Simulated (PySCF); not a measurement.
# NMR shielding calculation of C₇H₈O

The run: NMR shielding calculation of C₇H₈O (o-cresol), SMILES Cc1ccccc1O. Method and program: GIAO HCTH407/3-21G NMR shielding, non-relativistic, gas phase (PySCF 2.14.0).

The geometry comes from this level: GFN2-xTB. Figures and captions count atoms from 1; the log counts them from 0 in places.

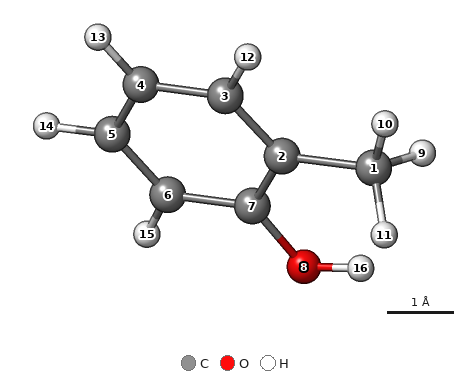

**Figure 1.** The structure (ball-and-stick view, seen at a tilt; atoms are numbered from 1 in the order of the input). Bond lengths as drawn: C–C 1.38 to 1.50 Å, C–H 1.08 to 1.09 Å, C–O 1.36 Å and H–O 0.96 Å.

**Input file**
```
{"job": {"kind": "nmr", "xc": "HCTH407", "basis": "3-21G", "pop": true}, "charge": 0, "multiplicity": 1}
C     -1.941047    -0.705470    -0.478954
C     -0.523662    -0.306826    -0.171393
C      0.526400    -1.190578    -0.370486
C      1.833237    -0.832157    -0.091420
C      2.107101     0.433589     0.396759
C      1.077868     1.331312     0.603187
C     -0.234347     0.968917     0.322404
O     -1.207992     1.896304     0.547363
H     -2.374976    -0.058665    -1.243977
H     -1.969607    -1.726163    -0.850245
H     -2.567455    -0.655982     0.413838
H      0.312451    -2.178657    -0.752409
H      2.633323    -1.538454    -0.254189
H      3.123266     0.723784     0.618081
H      1.265404     2.323434     0.982595
H     -2.067564     1.524556     0.317435
```

The first line tells a small driver script what to run in PySCF; the rest is the geometry in Å.

Run as:
```bash
OMP_NUM_THREADS=1 python <driver script> task.json out
```

**Output**
```
coarse grid: 13648 points
cycle   1  E = -344.6718975869  dE =  9.940e-01  |g| = 6.981e-01  |ddm| = 4.570e+00
cycle   2  E = -344.5233011134  dE =  1.486e-01  |g| = 1.117e+00  |ddm| = 2.240e+00
cycle   3  E = -344.7675402326  dE = -2.442e-01  |g| = 2.113e-01  |ddm| = 1.490e+00
cycle   4  E = -344.7783430035  dE = -1.080e-02  |g| = 4.755e-02  |ddm| = 3.386e-01
cycle   5  E = -344.7787113742  dE = -3.684e-04  |g| = 2.818e-02  |ddm| = 8.480e-02
cycle   6  E = -344.7789316523  dE = -2.203e-04  |g| = 7.030e-03  |ddm| = 4.347e-02
cycle   7  E = -344.7789451430  dE = -1.349e-05  |g| = 2.834e-03  |ddm| = 1.160e-02
cycle   8  E = -344.7789473393  dE = -2.196e-06  |g| = 4.198e-04  |ddm| = 3.553e-03
final grid: 132640 points
cycle   9  E = -344.8285611057  dE = -4.884e-05  |g| = 9.265e-03  |ddm| = 4.291e-02
cycle  10  E = -344.8285222739  dE =  3.883e-05  |g| = 1.595e-02  |ddm| = 3.016e-02
cycle  11  E = -344.8285797854  dE = -5.751e-05  |g| = 3.005e-03  |ddm| = 2.182e-02
cycle  12  E = -344.8285818997  dE = -2.114e-06  |g| = 4.961e-04  |ddm| = 3.986e-03
cycle  13  E = -344.8285819489  dE = -4.916e-08  |g| = 2.462e-04  |ddm| = 8.661e-04
cycle  14  E = -344.8285819677  dE = -1.880e-08  |g| = 4.359e-05  |ddm| = 3.607e-04
cycle  15  E = -344.8285819682  dE = -5.112e-10  |g| = 7.841e-06  |ddm| = 5.646e-05
```

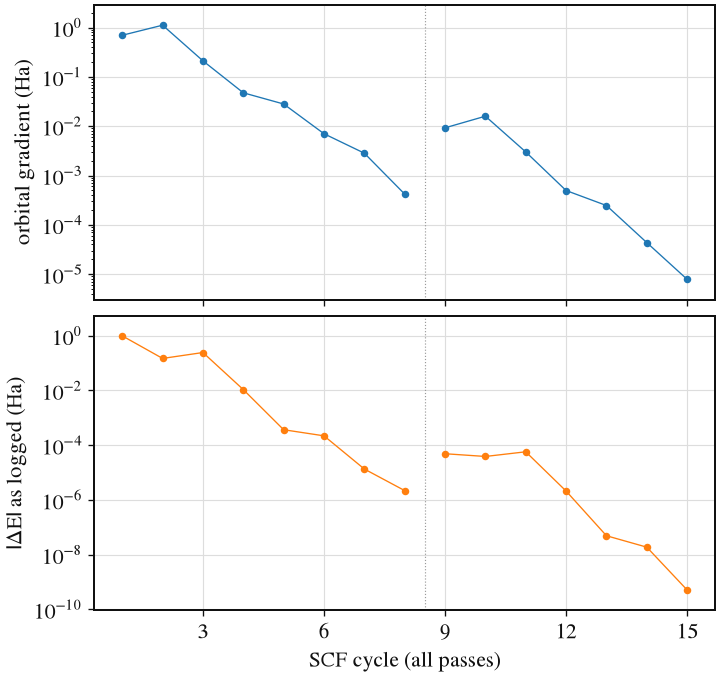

**Figure 2.** Convergence of the self-consistent field: orbital gradient and size of the energy change against the SCF cycle. The dotted line marks the change from a coarse to the final integration grid. The first 8 cycles use a coarse grid, the final grid takes over at cycle 9, and the field converges after 15 cycles in all.

```
converged SCF energy = -344.8285819682

GIAO shielding tensors (ppm)
atom      isotropic    diamagn.    paramagn.     s11        s22        s33       span
  0 C      187.117     247.058     -59.941    177.966    178.364    205.020     27.054
  1 C      103.651     249.705    -146.054     42.813     85.829    182.309    139.496
  2 C       94.081     250.541    -156.460     16.687     91.316    174.240    157.553
  3 C      103.843     252.803    -148.959     25.619     93.442    192.469    166.850
  4 C       96.028     253.032    -157.004     15.067     83.144    189.873    174.806
  5 C      107.095     250.059    -142.964     42.766     93.465    185.053    142.287
  6 C       71.681     247.054    -175.373     10.996     61.514    142.534    131.537
  7 O      226.807     393.367    -166.559    171.747    227.359    281.316    109.569
  8 H       31.066      30.499       0.566     26.458     29.405     37.334     10.875
  9 H       31.049      30.709       0.340     26.032     30.274     36.840     10.808
 10 H       31.068      30.510       0.559     26.456     29.422     37.327     10.871
 11 H       26.435      31.889      -5.453     22.880     26.926     29.500      6.620
 12 H       26.736      30.844      -4.108     23.878     27.555     28.774      4.895
 13 H       26.316      30.501      -4.185     23.479     27.359     28.110      4.631
 14 H       26.816      30.565      -3.749     23.463     27.618     29.367      5.904
 15 H       29.269      32.472      -3.204     21.539     29.961     36.306     14.768
```

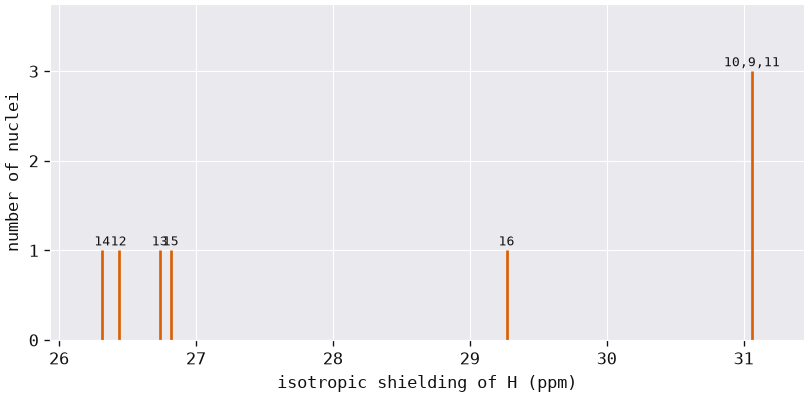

**Figure 3.** Isotropic shieldings of the hydrogen nuclei in this fixed geometry, labelled by atom number; shielding grows to the right, so chemical shift grows to the left. The least shielded is H14 (26.3 ppm), the most shielded H11 (31.1 ppm).

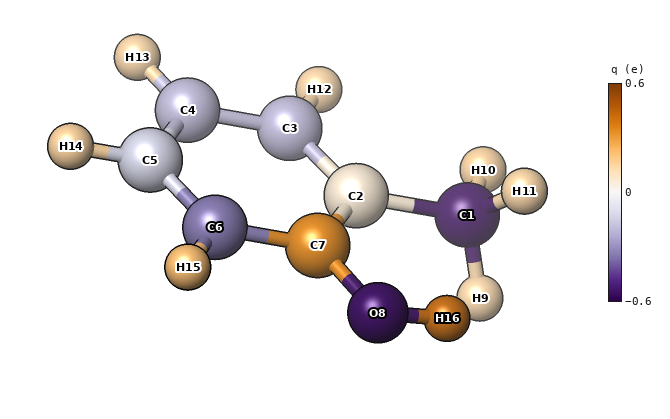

**Figure 4.** ESP-fitted charges, as the colour of each atom (ball-and-stick view, seen at a tilt; atoms are numbered from 1 in the order of the input). By element: C −0.57 to +0.36, O −0.56 and H +0.16 to +0.44 e.

**Summary**

```tsv
quantity	value
outcome	converged
total energy	−344.828582 hartree
HOMO	−5.15 eV
LUMO	−0.57 eV
dipole moment	1.87 D
isotropic shielding, C	71.7 to 187.1 ppm
isotropic shielding, O	226.8 ppm
isotropic shielding, H	26.3 to 31.1 ppm
hardware	1 CPU thread, shared host
wall time	11 s
peak memory	0.48 GiB
```

**Remarks**

Settings chosen away from the usual ones: HCTH407/3-21G.

Hardware: one thread of Arm Neoverse V2. The machine was shared with other jobs.
